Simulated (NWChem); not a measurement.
# Run report: SiH3OF, excited-state calculation

System: SiH3OF.
Method: TDA (PWB6K)/pc-0, RKS (NWChem 7.3.0).

The geometry comes from this level: PBE0-D4/def2-TZVP.

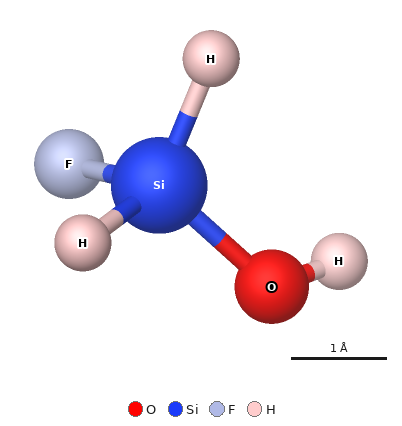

*The structure as given in the input (ball-and-stick view, seen at a tilt).*

Bond lengths as drawn: F–Si 1.60 Å, H–O 0.96 Å, H–Si 1.47 to 1.48 Å and O–Si 1.63 Å.

The input:
```
start mymol
memory stack 880 mb heap 220 mb global 1100 mb
geometry units angstroms noautoz
O    -0.853500   -0.209200   -0.924100
Si    0.378300   -0.009300    0.123900
F     0.180800   -0.922800    1.417800
H    -1.714200    0.150200   -0.705600
H     1.595600   -0.458500   -0.575800
H     0.455100    1.385600    0.617600
end
basis spherical bse
* library pc-0
end
dft
xc pwb6k
grid fine
convergence energy 1e-06
print low
end
tddft
cis
nroots 5
notriplet
cdspectrum
end
task tddft energy
```

Launch command:
```bash
nwchem mymol.nw > mymol.out
```

Log:
```
Northwest Computational Chemistry Package (NWChem) 7.3.0
             --------------------------------------------------------

           Job information
           ---------------

    nwchem branch   = 7.3.0
    use scalapack   = T
    input           = mymol.nw
    prefix          = mymol.
    data base       = ./mymol.db
    status          = startup
    nproc           =        1

           Memory information
           ------------------

    heap     =     28835834 doubles =      220.0 Mbytes
    stack    =    115343359 doubles =      880.0 Mbytes
    global   =    144179200 doubles =     1100.0 Mbytes (distinct from heap & stack)
    total    =    288358393 doubles =     2200.0 Mbytes
    verify   = yes
    hardfail = no

           Directory information
           ---------------------

  0 permanent = .
  0 scratch   = .

                                NWChem Input Module
                                -------------------

 Scaling coordinates for geometry "geometry" by  1.889725989
 (inverse scale =  0.529177249)

 C1  symmetry detected

                             Geometry "geometry" -> ""
                             -------------------------

 Output coordinates in angstroms (scale by  1.889725989 to convert to a.u.)

  No.       Tag          Charge          X              Y              Z
 ---- ---------------- ---------- -------------- -------------- --------------
    1 O                    8.0000    -0.45639739     1.33414138    -0.07107425
    2 Si                  14.0000     0.45093836    -0.01757420     0.00105114
    3 F                    9.0000    -0.46712048    -1.32308477    -0.02076262
    4 H                    1.0000    -0.97344676     1.58967575     0.69382916
    5 H                    1.0000     1.28674920    -0.02172597    -1.21327295
    6 H                    1.0000     1.22882405    -0.08727917     1.26018537

      Atomic Mass
      -----------

      O                 15.994910
      Si                27.976930
      F                 18.998400
      H                  1.007825

 Effective nuclear repulsion energy (a.u.)     119.5284384626

            Nuclear Dipole moment (a.u.)
            ----------------------------
        X                 Y               Z
 ---------------- ---------------- ----------------
     0.0000000000    -0.0000000000    -0.0000000000

            XYZ format geometry
            -------------------
     6
 geometry
 O                    -0.45639739     1.33414138    -0.07107425
 Si                    0.45093836    -0.01757420     0.00105114
 F                    -0.46712048    -1.32308477    -0.02076262
 H                    -0.97344676     1.58967575     0.69382916
 H                     1.28674920    -0.02172597    -1.21327295
 H                     1.22882405    -0.08727917     1.26018537

 ==============================================================================
                                internuclear distances
 ------------------------------------------------------------------------------
       center one      |      center two      | atomic units |  angstroms
 ------------------------------------------------------------------------------
    2 Si               |   1 O                |     3.07950  |     1.62960
    3 F                |   2 Si               |     3.01627  |     1.59614
    4 H                |   1 O                |     1.81031  |     0.95797
    5 H                |   2 Si               |     2.78578  |     1.47417
    6 H                |   2 Si               |     2.79997  |     1.48168
 ------------------------------------------------------------------------------
                         number of included internuclear distances:          5
 ==============================================================================

 ==============================================================================
                                 internuclear angles
 ------------------------------------------------------------------------------
        center 1       |       center 2       |       center 3       |  degrees
 ------------------------------------------------------------------------------
    2 Si               |   1 O                |   4 H                |   119.11
    1 O                |   2 Si               |   3 F                |   110.95
    1 O                |   2 Si               |   5 H                |   106.35
    1 O                |   2 Si               |   6 H                |   111.65
    3 F                |   2 Si               |   5 H                |   108.21
    3 F                |   2 Si               |   6 H                |   105.97
    5 H                |   2 Si               |   6 H                |   113.72
 ------------------------------------------------------------------------------
                            number of included internuclear angles:          7
 ==============================================================================

 Summary of "ao basis" -> "" (spherical)
 ------------------------------------------------------------------------------
       Tag                 Description            Shells   Functions and Types
 ---------------- ------------------------------  ------  ---------------------
 *                            pc-0                    on all atoms

                                 NWChem DFT Module
                                 -----------------

                      Basis "ao basis" -> "ao basis" (spherical)
                      -----
  [basis functions not shown]

 Summary of "ao basis" -> "ao basis" (spherical)
 ------------------------------------------------------------------------------
       Tag                 Description            Shells   Functions and Types
 ---------------- ------------------------------  ------  ---------------------
 O                            pc-0                   5        9   3s2p
 Si                           pc-0                   7       13   4s3p
 F                            pc-0                   5        9   3s2p
 H                            pc-0                   2        2   2s

  Caching 1-el integrals
   Time after variat. SCF:      0.1
   Time prior to 1st pass:      0.1

           Memory utilization after 1st SCF pass:
           Heap Space remaining (MW):        0.00                  88
          Stack Space remaining (MW):      115.34           115342964

   convergence    iter        energy       DeltaE   RMS-Dens  Diis-err    time
 ---------------- ----- ----------------- --------- --------- ---------  ------
 d= 0,ls=0.0,diis     1   -465.8956395075 -5.85D+02  2.37D-02  5.20D-01     0.5
 d= 0,ls=0.0,diis     2   -465.9270580238 -3.14D-02  9.65D-03  3.20D-01     0.8
 d= 0,ls=0.0,diis     3   -465.9537643961 -2.67D-02  1.56D-03  8.43D-03     1.1
 d= 0,ls=0.0,diis     4   -465.9544353192 -6.71D-04  3.21D-04  2.87D-04     1.5
 d= 0,ls=0.0,diis     5   -465.9544587394 -2.34D-05  1.05D-04  3.81D-05     1.8
  Resetting Diis
 d= 0,ls=0.0,diis     6   -465.9544621495 -3.41D-06  3.24D-05  8.05D-07     2.2
 d= 0,ls=0.0,diis     7   -465.9544622827 -1.33D-07  4.13D-06  6.41D-09     2.5

         Total DFT energy =     -465.954462282742
      One electron energy =     -882.523772744309
           Coulomb energy =      338.466934730805
    Exchange-Corr. energy =      -41.426062731852
 Nuclear repulsion energy =      119.528438462613

 Numeric. integr. density =       33.999999620327

     Total iterative time =      2.4s

 ------------------------------------------------------------------------
 analytic 2nds not ready for these XC functionals                   0
 ------------------------------------------------------------------------
 ------------------------------------------------------------------------
  current input line :
    26: task tddft energy
 ------------------------------------------------------------------------
 ------------------------------------------------------------------------
 A feature requested has not yet been implemented

 ------------------------------------------------------------------------

0:analytic 2nds not ready for these XC functionals:Received an Error in Communication
  Errorcode: -1
```

Outcome:

```tsv
quantity	value
outcome	refused by the program
hardware	1 thread of AMD EPYC (Zen 3), 12 GiB of memory available, shared host
```

Diagnosis:

The program refused the input: “analytic 2nds not ready for these XC functionals”

Timing: the NWChem run behind this (6 atoms in its input) lasted 3.3 s of wall time on one thread of AMD EPYC 7R13 (Zen 3). The machine was shared with other jobs.
